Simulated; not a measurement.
# Ag3As: a trial structure relaxed, part 2 of 2

The task: take a trial cell of Ag3As to zero force and stress.

DFT PBE, scalar-relativistic, plane waves, PAW.

### 4 Full relaxation

The end of the coarse run is made exact in the group found at a tolerance of 0.06 Å and reduced to its primitive cell.

Contents of input.yaml:

```yaml
crystal:
  lattice:
    - [-2.734158637, 2.734158637, 2.734158637]
    - [2.734158637, -2.734158637, 2.734158637]
    - [2.734158637, 2.734158637, -2.734158637]
  atoms:
    - { symbol: Ag, position: [0.0, 0.5, 0.5] }
    - { symbol: Ag, position: [0.5, 0.0, 0.5] }
    - { symbol: Ag, position: [0.5, 0.5, 0.0] }
    - { symbol: As, position: [0.0, 0.0, 0.0] }
basis:
  ecutwfc: 420
kpoints:
  mp_grid: { grid: [12, 12, 12] }
hamiltonian:
  xc: pbe
scf:
  occupations: { method: gaussian, width: 0.1 }
output:
  forces: true
  stress: true
  eigenvalues: true
  write_density: true
  write_potential: true
  elf: true
  volumetric_format: npy
relax:
  adjacent_minimum: "off"
  f_tol: 0.01
  max_steps: 80
  cell: { stress_tol: 0.05 }
```

Launch:

```sh
$ dft run input.yaml --threads 1 --pin off --max-ram 2048MiB --backend cpu --events-out ev --progress --plain --runs-dir out
```

The log of the run, shortened:

```text
Warning: RAYON_NUM_THREADS=1 ignored (pool sized by the plan → 1); use --threads N
[...]
Pseudopotentials: kind: paw
Pseudopotential: Ag, paw, valence charge 19, recommended cutoff 420 eV (normal), Ag.paw
Pseudopotential: As, paw, valence charge 15, recommended cutoff 420 eV (normal), As.paw
Functional definition: PBE
[...]
Crystal: 4 atoms, lattice volume = 81.758 Å³
Basis set: ecut = 420 eV, 1553 PW (Γ), exchange–correlation on 64×64×64 points (8 copies of the dense FFT grid, shifted against one another)
Bands: 44, of which v1, the nominal top of the filled ones, is band 36 counted from 1 (35 counted from 0)
Symmetry: 48 space group operations
Space group: Im-3m (ITA 229), of the structure as read, at distance tolerance 4.3e-5 Å
k-points: 72 of 1728
[...]
SCF iter   1: F=—  HF=-27626.790433 eV  |F-HF|=—  |Δ(HF+E_count)|=         —  Δρ=3.24e-3  dr2=1.19e-2  ethr=1.77e-3  ⟨swp⟩=5.7  Hψ=10423  notcnv=0  defer=36
[...]
  atom   2  Ag     0.00000000     0.00000000    -0.00000000
  atom   3  Ag     0.00000000    -0.00000000     0.00000000
  atom   4  As    -0.00000000     0.00000000    -0.00000000
[...]
--- Stress (GPa, compression-positive) ---
        0.031708      -0.000000      -0.000000
       -0.000000       0.031708       0.000000
       -0.000000      -0.000000       0.031708
  P = ⅓ Tr σ = 0.0317 GPa (0.317 kbar)
--- Band table (eV; the first three rows and the last of 72) ---
[...]
--- Relaxed structure (1 steps of the walk, 1 accepted, 1 SCFs on fresh bases) ---
  F+E_penalty+E_count = -27626.78964957 eV   max|allowed force component| = 3.432e-29 eV/Å   (the final SCF, on the basis selected at the relaxed cell)
  cell:  # Å, volume = 81.7582 Å³
    - [-2.734158637, 2.734158637, 2.734158637]
    - [2.734158637, -2.734158637, 2.734158637]
    - [2.734158637, 2.734158637, -2.734158637]
  atoms:
    - { symbol: Ag, position: [0.0, 0.5, 0.5] }
    - { symbol: Ag, position: [0.5, 0.0, 0.5] }
    - { symbol: Ag, position: [0.5, 0.5, 0.0] }
    - { symbol: As, position: [0.0, 0.0, 0.0] }
```

Wall time 13 s (1 thread of Intel Xeon 6975P-C (Granite Rapids), shared host); peak memory 0.54 GiB.

Relaxation path:

```csv
step,energy from step 1 (eV/cell),largest force component (eV/Å),pressure (GPa),volume (Å³)
1,0.0000,0.0000,0.03,81.76
2,0.0000,0.0000,0.03,81.76
```

Step 1 is the start. Step 2 repeats the geometry before it on a plane-wave basis chosen anew for that cell, so its energy need not be comparable with the rows above.

Lengths and angles in the start's conventional setting:

|  | before | after | change |
| --- | --- | --- | --- |
| a (Å) | 5.468 | 5.468 | 0.0 % |
| b (Å) | 5.468 | 5.468 | 0.0 % |
| c (Å) | 5.468 | 5.468 | 0.0 % |
| volume (Å³/atom) | 20.44 | 20.44 | 0.0 % |
| shortest distance (Å) | 2.734 | 2.734 | 0.0 % |
| space group (0.01 Å) | Im-3m | Im-3m | same |

Forces and stress were held to the start's 48 operations: a distortion of lower symmetry was not tested.

Axes a, b and c in the maps are those of this run's conventional cell (a, b, c = 5.468, 5.468, 5.468 Å).

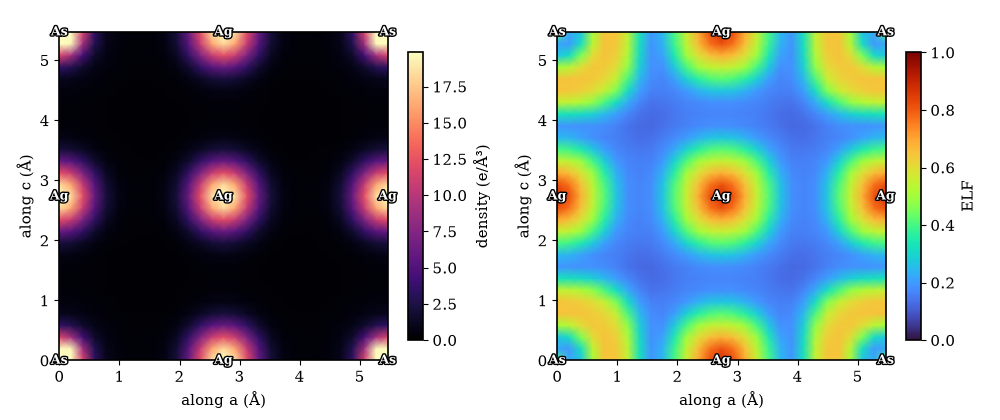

Density (left) and ELF (right) in a lattice plane of the grid's cell (edges 5.47 and 5.47 Å, at 0.000 of the third edge), which holds Ag and As. Only atoms in the plane are labelled; the density scale stops at 19.86 e/Å³. Both are smooth fields of the valence electrons: close to the nuclei they are not physical.

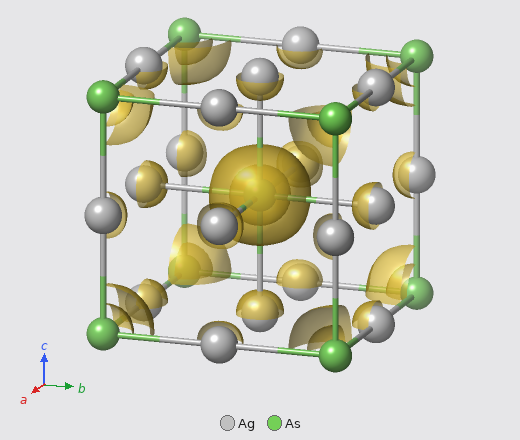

Surface of ELF = 0.59, drawn in one cell.

The highest ELF values outside the cores: 0.65 in the shell around As, 0.8 Å from As.

### 5 Variant: ecutwfc 400 eV, xc pbesol

input.yaml, as its differences from that of step 4:

```diff
@@ -11,3 +11,3 @@
 basis:
-  ecutwfc: 420
+  ecutwfc: "400 eV"
 kpoints:
@@ -15,3 +15,3 @@
 hamiltonian:
-  xc: pbe
+  xc: pbesol
 scf:
@@ -20,12 +20,3 @@
   forces: true
+  eigenvalues: true
   stress: true
-  eigenvalues: true
-  write_density: true
-  write_potential: true
-  elf: true
-  volumetric_format: npy
-relax:
-  adjacent_minimum: "off"
-  f_tol: 0.01
-  max_steps: 80
-  cell: { stress_tol: 0.05 }
```

Launch:

```sh
$ dft run input.yaml --threads 1 --pin off --max-ram 2048MiB --backend cpu --events-out ev --progress --plain --runs-dir out
```

The log of the run, shortened:

```text
Warning: basis.ecutwfc = 400 eV is below the records' recommended 420 eV, and the density's cutoff is lower with it unless basis.ecutrho_ratio is high enough to keep the records' density cutoff: compare with a run at a higher cutoff
Warning: RAYON_NUM_THREADS=1 ignored (pool sized by the plan → 1); use --threads N
[...]
[... 3 set-up lines as earlier in the session ...]
Functional definition: PBEsol
[...]
Crystal: 4 atoms, lattice volume = 81.758 Å³
Basis set: ecut = 400 eV, 1481 PW (Γ), exchange–correlation on 64×64×64 points (8 copies of the dense FFT grid, shifted against one another)
Bands: 44, of which v1, the nominal top of the filled ones, is band 36 counted from 1 (35 counted from 0)
[... 2 set-up lines as earlier in the session ...]
k-points: 72 of 1728
[...]
SCF iter   1: F=—  HF=-27378.566781 eV  |F-HF|=—  |Δ(HF+E_count)|=         —  Δρ=1.03e-2  dr2=9.05e-2  ethr=1.77e-3  ⟨swp⟩=5.7  Hψ=10412  notcnv=0  defer=33
[...]
SCF iter   7: F=-27378.543755 eV  HF=-27378.543755 eV  |F-HF|=6.99e-9  |Δ(HF+E_count)|=   1.12e-7  Δρ=1.12e-5  dr2=9.77e-8  ethr=1.39e-10  ⟨swp⟩=7.5  Hψ=14578  notcnv=0
[...]
SCF converged after 7 iterations
Free energy (F): -27378.543755 eV
[...]
E sigma→0 (E₀):  -27378.542748 eV
Entropy (-TS):   -0.002014 eV (-0.504 meV/atom)
Fermi energy:    12.869764 eV
[...]
--- Forces (eV/Å), atoms counted from 1 ---
  atom   1  Ag     0.00000000    -0.00000000     0.00000000
  atom   2  Ag     0.00000000    -0.00000000     0.00000000
  atom   3  Ag     0.00000000    -0.00000000    -0.00000000
  atom   4  As    -0.00000000     0.00000000     0.00000000
[...]
--- Stress (GPa, compression-positive) ---
       -5.010189       0.000000       0.000000
       -0.000000      -5.010189       0.000000
        0.000000       0.000000      -5.010189
  P = ⅓ Tr σ = -5.0102 GPa (-50.102 kbar)
--- Band table (eV; the first three rows and the last of 72) ---
[...]
```

Run time: 5.3 s. Hardware: 1 thread of Intel Xeon 6975P-C (Granite Rapids), shared host; peak memory 0.5 GiB.

```
    run     ending   energy change  pressure (GPa)  gap (eV)  force (eV/Å)  cycles   time
 step 4  converged               -             0.0      0.00          0.00       -   13 s
variant  converged  not comparable            -5.0      0.00          0.00       7  5.3 s
```

A change of functional puts the total energy on another scale; the pressure goes from 0.0 to -5.0 GPa. The cutoff changed too. The cutoff is under what these potentials recommend, as the log warns, so basis error is mixed in.

### 6 Summary of results

What follows sums up all 2 parts. Changes of volume or cell count from the first structure of part 1.

| quantity | value |
| --- | --- |
| symmetry at the end (tolerance 0.05 Å) | space group Im-3m (No. 229) |
| conventional cell | a = 5.468 Å, b = 5.468 Å, c = 5.468 Å, α = 90.00°, β = 90.00°, γ = 90.00° |
| volume | 20.44 Å³/atom |
| energy over the elements | +0.25 eV/atom |
| gap on the mesh | none (metal) |

The space group Im-3m (No. 229) is kept, and the volume per atom grows by 2.1 % from the first guess. The formation energy is positive, so the separate elements lie lower. No finished test with a distortion of lower symmetry is shown, so the end may be a saddle point.
